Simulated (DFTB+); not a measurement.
Geometry relaxation of BSiH5S (part 3 of 3)

Continued. System: BSiH5S, SMILES BS[SiH3]. Method: GFN1-xTB, R-SCC, dispersion built in (DFTB+ 25.1). The geometry comes from this level: GFN2-xTB.

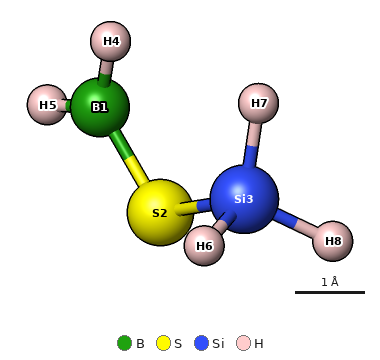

Fig. 1: The geometry at step 17 of the log (ball-and-stick view, seen at a tilt; atoms are numbered from 1 in the order of the input).

**File detailed.out, continued**
```
 Atomic gross charges (e)
 Atom           Charge
    1       0.25914104
    2      -0.14348988
    3       0.25700222
    4      -0.08092407
    5      -0.07943262
    6      -0.07109716
    7      -0.07143700
    8      -0.06976254

Nr. of electrons (up):     18.00000000
Atom populations (up)
 Atom       Population
    1       2.74085896
    2       6.14348988
    3       3.74299778
    4       1.08092407
    5       1.07943262
    6       1.07109716
    7       1.07143700
    8       1.06976254

l-shell populations (up)
 Atom Sh.   l       Population
    1   1   0       0.99634733
    1   2   1       1.74451163
    2   1   0       1.87310890
    2   2   1       4.27705432
    2   3   2      -0.00667334
    3   1   0       1.25167799
    3   2   1       1.85721309
    3   3   2       0.63410669
    4   1   0       1.07552364
    4   2   0       0.00540043
    5   1   0       1.06944369
    5   2   0       0.00998893
    6   1   0       1.07338512
    6   2   0      -0.00228797
    7   1   0       1.07430821
    7   2   0      -0.00287122
    8   1   0       1.07210415
    8   2   0      -0.00234161

Orbital populations (up)
 Atom Sh.   l   m       Population  Label
    1   1   0   0       0.99634733  s
    1   2   1  -1       0.42907930  p_y
    1   2   1   0       0.55208212  p_z
    1   2   1   1       0.76335021  p_x
    2   1   0   0       1.87310890  s
    2   2   1  -1       1.40451437  p_y
    2   2   1   0       1.44239310  p_z
    2   2   1   1       1.43014684  p_x
    2   3   2  -2      -0.00202537  d_xy
    2   3   2  -1      -0.00070932  d_yz
    2   3   2   0      -0.00219575  d_z2
    2   3   2   1      -0.00129227  d_xz
    2   3   2   2      -0.00045063  d_x2-y2
    3   1   0   0       1.25167799  s
    3   2   1  -1       0.64963519  p_y
    3   2   1   0       0.68262805  p_z
    3   2   1   1       0.52494985  p_x
    3   3   2  -2       0.07610178  d_xy
    3   3   2  -1       0.21957043  d_yz
    3   3   2   0       0.05142725  d_z2
    3   3   2   1       0.19345431  d_xz
    3   3   2   2       0.09355292  d_x2-y2
    4   1   0   0       1.07552364  s
    4   2   0   0       0.00540043  s2
    5   1   0   0       1.06944369  s
    5   2   0   0       0.00998893  s2
    6   1   0   0       1.07338512  s
    6   2   0   0      -0.00228797  s2
    7   1   0   0       1.07430821  s
    7   2   0   0      -0.00287122  s2
    8   1   0   0       1.07210415  s
    8   2   0   0      -0.00234161  s2

Fermi level:                        -0.3547339632 H           -9.6528 eV
Band energy:                        -9.7384090731 H         -264.9956 eV
TS:                                  0.0000000000 H            0.0000 eV
Band free energy (E-TS):            -9.7384090731 H         -264.9956 eV
Extrapolated E(0K):                 -9.7384090731 H         -264.9956 eV
Input / Output electrons (q):     18.0000000000     18.0000000000

Energy H0:                          -9.7783557624 H         -266.0826 eV
Energy SCC:                          0.0059939689 H            0.1631 eV
Total Electronic energy:            -9.7723617935 H         -265.9195 eV
Repulsive energy:                    0.0864098916 H            2.3513 eV
Halogen correction energy:           0.0000000000 H            0.0000 eV
Total energy:                       -9.6883807414 H         -263.6343 eV
Extrapolated to 0:                  -9.6883807414 H         -263.6343 eV
Total Mermin free energy:           -9.6883807414 H         -263.6343 eV
Force related energy:               -9.6883807414 H         -263.6343 eV

Non-constrained calculation

SCC converged

Full geometry written in geo_end.{xyz|gen}

Total Forces
    1     -0.000034850797     -0.000054257462      0.000227344169
    2     -0.000184414050     -0.000233402729      0.000306658789
    3     -0.000526212481      0.000338992787      0.000038176273
    4     -0.000366864663      0.000068624554      0.000084795710
    5      0.000025262145      0.000327966694     -0.000488780274
    6      0.000606840230      0.000469620160      0.000295046911
    7      0.000714305323     -0.000102361463     -0.000406366782
    8     -0.000234065707     -0.000815182541     -0.000056874796

Maximal derivative component:        0.815183E-03 au
Max force for moved atoms::          0.815183E-03 au

Dipole moment:    0.09643181    0.05112771   -0.09453552 au
Dipole moment:    0.24510524    0.12995368   -0.24028533 Debye

Geometry converged
```

**Trajectory as extended XYZ (Å, eV, eV/Å), 35 frames, from step=0 to step=34**
```
8
Properties=species:S:1:pos:R:3 step=0 energy=-263.51801
B    -1.2591    1.0709   -0.6300
S    -1.0479   -0.0620    0.6886
Si    0.9663   -0.8522    0.5251
H    -0.4072    1.2466   -1.4112
H    -2.2826    1.6278   -0.6945
H     1.7528   -0.1680    1.5434
H     1.4716   -0.5903   -0.8155
H     0.8060   -2.2727    0.7941
8
Properties=species:S:1:pos:R:3 step=1 energy=-263.53841
B    -1.2583    1.0767   -0.6374
S    -0.9928   -0.1076    0.7134
Si    0.8973   -0.8236    0.5311
H    -0.3982    1.2594   -1.4334
H    -2.2973    1.6377   -0.6981
H     1.7565   -0.1787    1.5365
H     1.4768   -0.5962   -0.8061
H     0.8160   -2.2677    0.7941
8
Properties=species:S:1:pos:R:3 step=2 energy=-263.59066
B    -1.2587    1.0737   -0.6337
S    -1.0204   -0.0847    0.7010
Si    0.9318   -0.8379    0.5281
H    -0.4027    1.2530   -1.4223
H    -2.2900    1.6327   -0.6963
H     1.7546   -0.1734    1.5400
H     1.4742   -0.5932   -0.8108
H     0.8110   -2.2702    0.7941
8
Properties=species:S:1:pos:R:3 step=3 energy=-263.59525
B    -1.2503    1.0576   -0.6173
S    -1.0230   -0.0818    0.6960
Si    0.9183   -0.8321    0.5298
H    -0.4026    1.2682   -1.4422
H    -2.2978    1.6364   -0.6964
H     1.7547   -0.1918    1.5249
H     1.4758   -0.6026   -0.7875
H     0.8249   -2.2539    0.7927
8
Properties=species:S:1:pos:R:3 step=4 energy=-263.60192
B    -1.2540    1.0647   -0.6245
S    -1.0218   -0.0831    0.6982
Si    0.9243   -0.8346    0.5290
H    -0.4027    1.2615   -1.4335
H    -2.2944    1.6348   -0.6963
H     1.7547   -0.1837    1.5315
H     1.4751   -0.5985   -0.7977
H     0.8188   -2.2611    0.7933
8
Properties=species:S:1:pos:R:3 step=5 energy=-263.61108
B    -1.2530    1.0692   -0.6305
S    -1.0246   -0.0885    0.7046
Si    0.9151   -0.8315    0.5308
H    -0.4083    1.2708   -1.4419
H    -2.2921    1.6324   -0.6949
H     1.7567   -0.1954    1.5234
H     1.4777   -0.6046   -0.7846
H     0.8284   -2.2525    0.7932
8
Properties=species:S:1:pos:R:3 step=6 energy=-263.59895
B    -1.2514    1.0765   -0.6403
S    -1.0291   -0.0971    0.7149
Si    0.9004   -0.8263    0.5337
H    -0.4174    1.2858   -1.4555
H    -2.2883    1.6286   -0.6926
H     1.7600   -0.2143    1.5103
H     1.4818   -0.6145   -0.7635
H     0.8440   -2.2388    0.7929
8
Properties=species:S:1:pos:R:3 step=7 energy=-263.61136
B    -1.2528    1.0702   -0.6318
S    -1.0252   -0.0896    0.7059
Si    0.9132   -0.8308    0.5312
H    -0.4095    1.2728   -1.4437
H    -2.2916    1.6319   -0.6946
H     1.7571   -0.1979    1.5216
H     1.4782   -0.6059   -0.7818
H     0.8305   -2.2507    0.7931
8
Properties=species:S:1:pos:R:3 step=8 energy=-263.61603
B    -1.2517    1.0724   -0.6355
S    -1.0436   -0.0808    0.7020
Si    0.9064   -0.8309    0.5358
H    -0.4213    1.2850   -1.4515
H    -2.2873    1.6272   -0.6914
H     1.7677   -0.2094    1.5195
H     1.4860   -0.6125   -0.7750
H     0.8437   -2.2510    0.7960
8
Properties=species:S:1:pos:R:3 step=9 energy=-263.61615
B    -1.2518    1.0721   -0.6350
S    -1.0411   -0.0820    0.7026
Si    0.9073   -0.8309    0.5352
H    -0.4197    1.2833   -1.4504
H    -2.2879    1.6279   -0.6918
H     1.7663   -0.2078    1.5198
H     1.4849   -0.6116   -0.7760
H     0.8419   -2.2510    0.7956
8
Properties=species:S:1:pos:R:3 step=10 energy=-263.61563
B    -1.2539    1.0746   -0.6379
S    -1.0412   -0.0796    0.6964
Si    0.8936   -0.8271    0.5394
H    -0.4264    1.2943   -1.4592
H    -2.2945    1.6299   -0.6903
H     1.7790   -0.2142    1.5249
H     1.4917   -0.6163   -0.7747
H     0.8517   -2.2616    0.8014
8
Properties=species:S:1:pos:R:3 step=11 energy=-263.61768
B    -1.2528    1.0732   -0.6363
S    -1.0412   -0.0809    0.6997
Si    0.9010   -0.8292    0.5372
H    -0.4228    1.2884   -1.4544
H    -2.2909    1.6288   -0.6911
H     1.7721   -0.2108    1.5221
H     1.4881   -0.6138   -0.7754
H     0.8464   -2.2559    0.7983
8
Properties=species:S:1:pos:R:3 step=12 energy=-263.61946
B    -1.2564    1.0773   -0.6401
S    -1.0401   -0.0807    0.6972
Si    0.9034   -0.8317    0.5393
H    -0.4255    1.2936   -1.4585
H    -2.2967    1.6313   -0.6907
H     1.7761   -0.2142    1.5243
H     1.4895   -0.6161   -0.7732
H     0.8498   -2.2595    0.8016
8
Properties=species:S:1:pos:R:3 step=13 energy=-263.62061
B    -1.2623    1.0839   -0.6462
S    -1.0385   -0.0803    0.6932
Si    0.9073   -0.8359    0.5429
H    -0.4300    1.3021   -1.4650
H    -2.3059    1.6352   -0.6900
H     1.7825   -0.2198    1.5279
H     1.4917   -0.6199   -0.7696
H     0.8552   -2.2653    0.8069
8
Properties=species:S:1:pos:R:3 step=14 energy=-263.61799
B    -1.2719    1.0946   -0.6562
S    -1.0359   -0.0797    0.6868
Si    0.9136   -0.8426    0.5486
H    -0.4373    1.3157   -1.4757
H    -2.3208    1.6416   -0.6888
H     1.7929   -0.2289    1.5336
H     1.4954   -0.6260   -0.7639
H     0.8641   -2.2748    0.8155
8
Properties=species:S:1:pos:R:3 step=15 energy=-263.62061
B    -1.2626    1.0842   -0.6465
S    -1.0385   -0.0803    0.6931
Si    0.9074   -0.8360    0.5430
H    -0.4302    1.3024   -1.4653
H    -2.3062    1.6354   -0.6900
H     1.7828   -0.2201    1.5280
H     1.4918   -0.6200   -0.7695
H     0.8555   -2.2656    0.8071
8
Properties=species:S:1:pos:R:3 step=16 energy=-263.62267
B    -1.2705    1.0885   -0.6489
S    -1.0310   -0.0734    0.6763
Si    0.9146   -0.8452    0.5502
H    -0.4417    1.3164   -1.4737
H    -2.3198    1.6413   -0.6894
H     1.7903   -0.2300    1.5330
H     1.4954   -0.6268   -0.7632
H     0.8627   -2.2708    0.8157
8
Properties=species:S:1:pos:R:3 step=17 energy=-263.62276
B    -1.2692    1.0878   -0.6485
S    -1.0323   -0.0746    0.6792
Si    0.9133   -0.8436    0.5490
H    -0.4397    1.3140   -1.4722
H    -2.3175    1.6402   -0.6895
H     1.7890   -0.2282    1.5321
H     1.4948   -0.6257   -0.7643
H     0.8615   -2.2698    0.8142
8
Properties=species:S:1:pos:R:3 step=18 energy=-263.62448
B    -1.2757    1.0954   -0.6547
S    -1.0193   -0.0726    0.6666
Si    0.9162   -0.8479    0.5526
H    -0.4551    1.3253   -1.4752
H    -2.3223    1.6411   -0.6886
H     1.7927   -0.2361    1.5367
H     1.4990   -0.6324   -0.7590
H     0.8646   -2.2729    0.8216
8
Properties=species:S:1:pos:R:3 step=19 energy=-263.62451
B    -1.2750    1.0945   -0.6540
S    -1.0207   -0.0728    0.6680
Si    0.9159   -0.8474    0.5522
H    -0.4534    1.3240   -1.4748
H    -2.3218    1.6410   -0.6887
H     1.7923   -0.2352    1.5362
H     1.4985   -0.6316   -0.7596
H     0.8642   -2.2725    0.8208
8
Properties=species:S:1:pos:R:3 step=20 energy=-263.62617
B    -1.2782    1.0979   -0.6552
S    -1.0147   -0.0708    0.6616
Si    0.9250   -0.8485    0.5495
H    -0.4664    1.3376   -1.4830
H    -2.3253    1.6387   -0.6856
H     1.7916   -0.2408    1.5415
H     1.5074   -0.6401   -0.7568
H     0.8607   -2.2739    0.8278
8
Properties=species:S:1:pos:R:3 step=21 energy=-263.62439
B    -1.2833    1.1033   -0.6570
S    -1.0049   -0.0676    0.6513
Si    0.9396   -0.8503    0.5452
H    -0.4874    1.3595   -1.4962
H    -2.3311    1.6349   -0.6806
H     1.7903   -0.2498    1.5502
H     1.5217   -0.6539   -0.7521
H     0.8549   -2.2762    0.8390
8
Properties=species:S:1:pos:R:3 step=22 energy=-263.62626
B    -1.2791    1.0988   -0.6555
S    -1.0129   -0.0702    0.6598
Si    0.9275   -0.8488    0.5488
H    -0.4701    1.3415   -1.4853
H    -2.3263    1.6380   -0.6847
H     1.7913   -0.2424    1.5431
H     1.5099   -0.6425   -0.7559
H     0.8597   -2.2743    0.8298
8
Properties=species:S:1:pos:R:3 step=23 energy=-263.62874
B    -1.2807    1.1023   -0.6574
S    -1.0029   -0.0694    0.6533
Si    0.9330   -0.8521    0.5486
H    -0.4855    1.3590   -1.4967
H    -2.3338    1.6353   -0.6794
H     1.7909   -0.2479    1.5511
H     1.5254   -0.6534   -0.7572
H     0.8536   -2.2737    0.8378
8
Properties=species:S:1:pos:R:3 step=24 energy=-263.62916
B    -1.2833    1.1080   -0.6606
S    -0.9867   -0.0682    0.6428
Si    0.9419   -0.8575    0.5483
H    -0.5105    1.3875   -1.5152
H    -2.3459    1.6309   -0.6708
H     1.7901   -0.2569    1.5640
H     1.5505   -0.6711   -0.7594
H     0.8439   -2.2728    0.8509
8
Properties=species:S:1:pos:R:3 step=25 energy=-263.62953
B    -1.2822    1.1057   -0.6593
S    -0.9933   -0.0687    0.6471
Si    0.9383   -0.8553    0.5484
H    -0.5003    1.3758   -1.5076
H    -2.3410    1.6327   -0.6743
H     1.7904   -0.2532    1.5587
H     1.5402   -0.6639   -0.7585
H     0.8479   -2.2731    0.8456
8
Properties=species:S:1:pos:R:3 step=26 energy=-263.63026
B    -1.2973    1.1210   -0.6708
S    -0.9800   -0.0594    0.6308
Si    0.9485   -0.8617    0.5472
H    -0.5173    1.3997   -1.5233
H    -2.3556    1.6197   -0.6526
H     1.7915   -0.2576    1.5692
H     1.5789   -0.6886   -0.7556
H     0.8313   -2.2730    0.8550
8
Properties=species:S:1:pos:R:3 step=27 energy=-263.63114
B    -1.2910    1.1146   -0.6660
S    -0.9856   -0.0633    0.6376
Si    0.9442   -0.8590    0.5477
H    -0.5101    1.3897   -1.5167
H    -2.3495    1.6252   -0.6617
H     1.7911   -0.2558    1.5648
H     1.5627   -0.6782   -0.7568
H     0.8383   -2.2731    0.8511
8
Properties=species:S:1:pos:R:3 step=28 energy=-263.63301
B    -1.2940    1.1197   -0.6718
S    -0.9775   -0.0558    0.6254
Si    0.9500   -0.8602    0.5461
H    -0.5200    1.4017   -1.5235
H    -2.3632    1.6199   -0.6486
H     1.7914   -0.2578    1.5689
H     1.5853   -0.6933   -0.7520
H     0.8280   -2.2741    0.8555
8
Properties=species:S:1:pos:R:3 step=29 energy=-263.63056
B    -1.2989    1.1279   -0.6813
S    -0.9644   -0.0436    0.6057
Si    0.9594   -0.8622    0.5434
H    -0.5359    1.4213   -1.5344
H    -2.3854    1.6113   -0.6274
H     1.7919   -0.2612    1.5754
H     1.6218   -0.7177   -0.7443
H     0.8115   -2.2757    0.8627
8
Properties=species:S:1:pos:R:3 step=30 energy=-263.63308
B    -1.2947    1.1208   -0.6732
S    -0.9757   -0.0541    0.6226
Si    0.9514   -0.8605    0.5457
H    -0.5222    1.4045   -1.5250
H    -2.3664    1.6186   -0.6456
H     1.7915   -0.2583    1.5698
H     1.5904   -0.6968   -0.7509
H     0.8257   -2.2743    0.8565
8
Properties=species:S:1:pos:R:3 step=31 energy=-263.63193
B    -1.3053    1.1273   -0.6752
S    -0.9539   -0.0520    0.6093
Si    0.9540   -0.8587    0.5450
H    -0.5336    1.4168   -1.5313
H    -2.3801    1.6156   -0.6361
H     1.7901   -0.2601    1.5660
H     1.6164   -0.7165   -0.7345
H     0.8123   -2.2725    0.8567
8
Properties=species:S:1:pos:R:3 step=32 energy=-263.63383
B    -1.2988    1.1233   -0.6739
S    -0.9673   -0.0533    0.6175
Si    0.9524   -0.8598    0.5454
H    -0.5266    1.4092   -1.5274
H    -2.3717    1.6175   -0.6419
H     1.7910   -0.2590    1.5683
H     1.6004   -0.7044   -0.7446
H     0.8206   -2.2736    0.8566
8
Properties=species:S:1:pos:R:3 step=33 energy=-263.63417
B    -1.3023    1.1257   -0.6741
S    -0.9636   -0.0516    0.6136
Si    0.9575   -0.8639    0.5464
H    -0.5333    1.4129   -1.5275
H    -2.3756    1.6178   -0.6412
H     1.7912   -0.2583    1.5654
H     1.6110   -0.7118   -0.7372
H     0.8152   -2.2708    0.8546
8
Properties=species:S:1:pos:R:3 step=34 energy=-263.63427
B    -1.3012    1.1249   -0.6740
S    -0.9648   -0.0521    0.6148
Si    0.9558   -0.8626    0.5461
H    -0.5312    1.4118   -1.5275
H    -2.3744    1.6177   -0.6415
H     1.7911   -0.2585    1.5663
H     1.6076   -0.7094   -0.7396
H     0.8169   -2.2717    0.8553
```

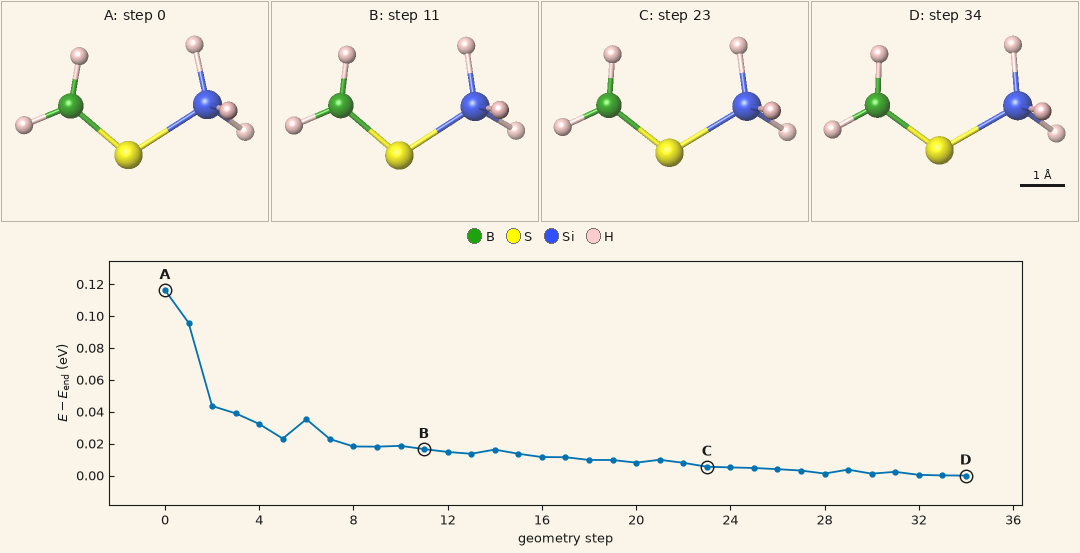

Fig. 2: Frames of the relaxation (ball-and-stick view, seen on its broad side) above the curves, on which the letters mark them (steps are counted from 0).

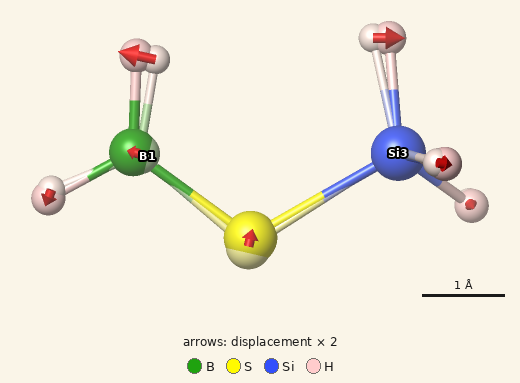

Fig. 3: Start (faint) and end (solid) with the displacements as red arrows, magnified 2 times (ball-and-stick view, seen on its broad side). The two geometries are laid on each other by the best rigid fit. The atom that moves furthest after the best rigid fit is H4 (0.24 Å). By element the largest moves are H 0.24 Å, S 0.11 Å, B 0.08 Å, Si 0.03 Å. Among the contacts that change: S2–Si3 2.170 → 2.086 Å, B1–S2 1.751 → 1.778 Å, B1–H4 1.169 → 1.185 Å, Si3–H6 1.457 → 1.450 Å. Among the angles that change: B1–S2–Si3 106.9° → 114.1°, H6–Si3–H8 112.9° → 108.1°, S2–Si3–H7 109.0° → 113.7°. After 34 geometry steps the energy has fallen by 0.116 eV. (Atoms are counted from 1 in the order of the input.)

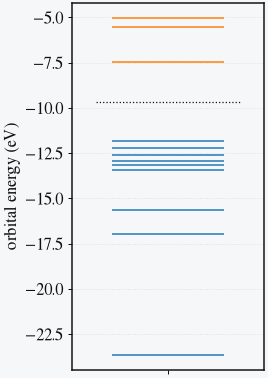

Fig. 4: Orbital energies near the frontier; the dotted line parts filled from empty levels, and levels within 0.02 eV of each other stand side by side. Highest filled −11.82 eV, lowest empty −7.49 eV, 4.33 eV apart.

This output came from the following input.

**The input (dftb_in.hsd)**
```
Geometry = GenFormat {
  <<< "geo.gen"
}

Driver = ConjugateGradient {
  MovedAtoms = 1:-1
  MaxForceComponent = 0.001
  MaxSteps = 100
  AppendGeometries = Yes
}

Hamiltonian = xTB {
  Method = "GFN1-xTB"
}

Analysis = {
  PrintForces = Yes
}

Options = {
  WriteResultsTag = Yes
}

InputVersion = 25.1
```

**File geo.gen**
```
8 C
B S Si H
   1  1     -1.259050      1.070850     -0.630000
   2  2     -1.047890     -0.062010      0.688630
   3  3      0.966260     -0.852230      0.525060
   4  4     -0.407170      1.246610     -1.411160
   5  4     -2.282600      1.627810     -0.694480
   6  4      1.752780     -0.168000      1.543390
   7  4      1.471650     -0.590310     -0.815500
   8  4      0.806010     -2.272720      0.794050
```

Run as:
```bash
dftb+ > dftb.out
```

**Results in brief**

```tsv
quantity	value
outcome	converged
Mermin free energy	−9.688381 hartree
basis functions	32
largest force	0.044 eV/Å
HOMO	−11.82 eV
LUMO	−7.49 eV
dipole moment	0.37 D
hardware	1 thread of AMD EPYC (Zen 3), 32 GiB of memory available, shared host
wall time	0.69 s
peak memory	0.071 GiB
```

**Remarks**

Settings noted for this run: optimiser.
